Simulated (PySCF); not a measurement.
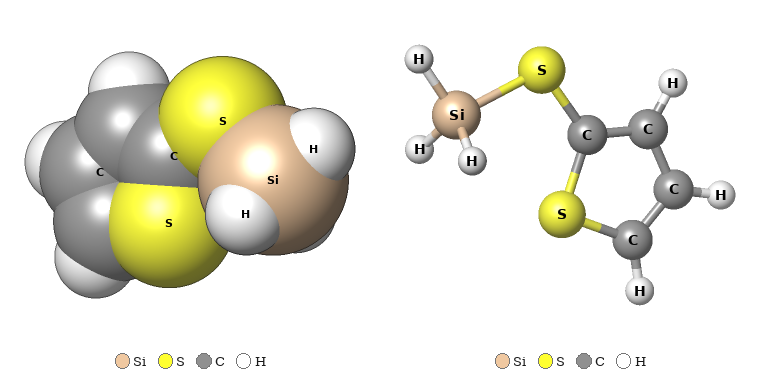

The same structure drawn twice, from different directions.

The geometry was computed by an optimisation with PBE0-D3(BJ)/def2-SVP. No frequency run is at hand to confirm it as a minimum.

Give the formula.

Answer. C4H6S2Si, 13 atoms: 4 carbon, 6 hydrogen, 2 sulfur and 1 silicon.

Does it have rings?

Answer. Independent rings (smallest set): 1 of 5 members, 1 of them aromatic.

Cost: the PBE0-D3(BJ)/def2-SVP geometry optimisation behind this (13 atoms in its input) took 52 s on one thread (processor not recorded).
